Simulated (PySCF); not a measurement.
| atom | x (Å) | y (Å) | z (Å) |
| --- | --- | --- | --- |
| C | -3.8991 | 0.3914 | 0.0574 |
| C | -2.4975 | 0.0933 | 0.2091 |
| C | -1.3261 | -0.1523 | 0.3330 |
| C | 0.0380 | -0.4599 | 0.4951 |
| N | 0.4209 | -1.4572 | 1.2587 |
| S | 2.0430 | -1.5731 | 1.2558 |
| C | 2.1685 | -0.1979 | 0.1643 |
| C | 3.4604 | 0.3261 | -0.3236 |
| N | 1.0049 | 0.2632 | -0.1315 |
| H | -4.2050 | 0.2220 | -0.9746 |
| H | -4.0879 | 1.4333 | 0.3140 |
| H | -4.4875 | -0.2498 | 0.7127 |
| H | 4.0029 | -0.4487 | -0.8638 |
| H | 3.2816 | 1.1700 | -0.9846 |
| H | 4.0785 | 0.6475 | 0.5137 |

Geometry: GFN2-xTB.

Level of theory: PySCF 2.14.0, PBE0/def2-SVPD, SCF density, gas phase.

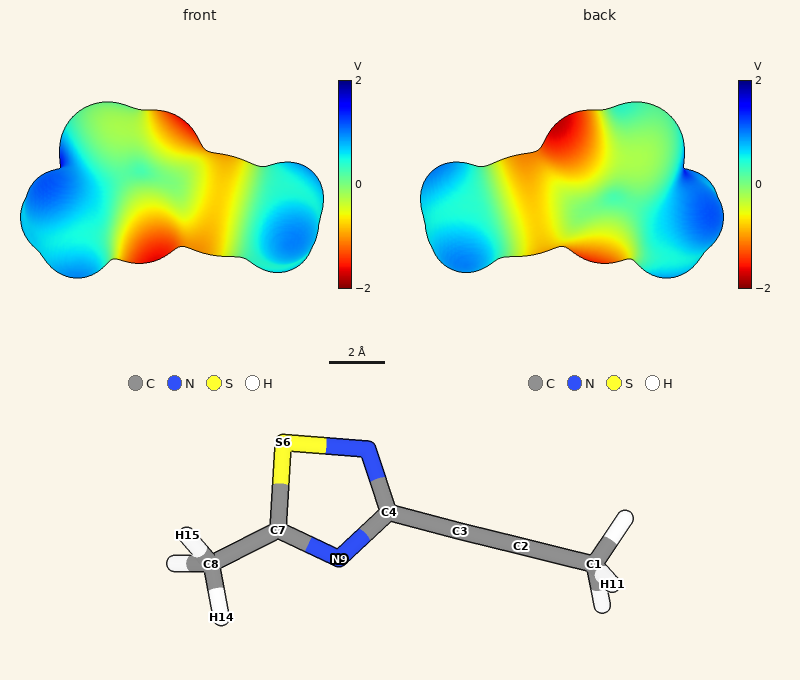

C6H6N2S (SMILES CC#Cc1nsc(C)n1). The electrostatic potential painted on the density surface at 0.002 e/bohr³, seen from the front and from behind; the colour scale runs from red (negative) to blue (positive). The bare structure is drawn below in the same view.

Question: Where is the surface potential most negative and most positive?

Answer: The most negative region (about −1.7 V, or −39 kcal/mol for a unit charge) lies over N5, the most positive (about +1.3 V, or +30 kcal/mol for a unit charge) over S6 and C8. N5 is a likely acceptor of a hydrogen bond.

Question: What dipole moment does the calculation give?

Answer: Its dipole moment is 1.35 D.

Run time: the TDDFT PBE0/def2-SVPD run behind this (15 atoms in its input) needed 86 s of wall time on one thread of Arm Neoverse N1, with a peak memory of 0.99 GiB. The host was shared, so the time is rough.
